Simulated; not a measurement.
# Bands of 2H-MoSe₂ 6 layers, 2H (AA') along high-symmetry lines in an electric field

2H-MoSe₂ 6 layers, 2H (AA'), with a = 3.278 Å in the plane. Calculated with the PBE functional (a plane-wave cutoff of 420 eV and 18 × 18 × 1 k-points). The field stands at right angles to the layer. Each panel has its zero at its own valence-band top.

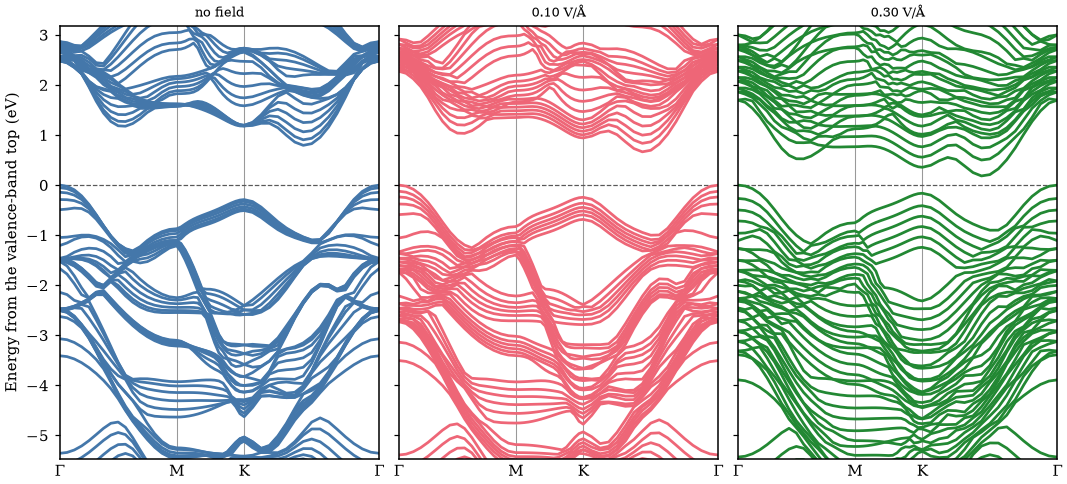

```
   field  gap on the path (eV)  smallest vertical gap (eV)  valence top                               conduction bottom
no field                  0.79                        1.47            Γ  between K and Γ (about 44 % of the way from K)
0.10 V/Å                  0.66                        1.19            Γ  between K and Γ (about 44 % of the way from K)
0.30 V/Å                  0.18                        0.52            Γ  between K and Γ (about 44 % of the way from K)
```

The gap on this path is largest with no field, 0.79 eV, and smallest with 0.30 V/Å, 0.18 eV. PBE as a rule gives too small a gap, so the measured one is probably larger. The run leaves out spin–orbit coupling, which splits some of these bands by up to a few tenths of an eV.

Measured cost of the runs behind these results (PBE-D3(BJ), MoSe2, 18 atoms, k-mesh 18×18×1, cutoff 420 eV), all on 4 threads of Arm Neoverse V1, shared host:

| run | runs | wall time |
| --- | --- | --- |
| SCF, bands and DOS | 1 | 5.3 min |
| SCF and bands | 2 | 5.8 to 7.7 min each |
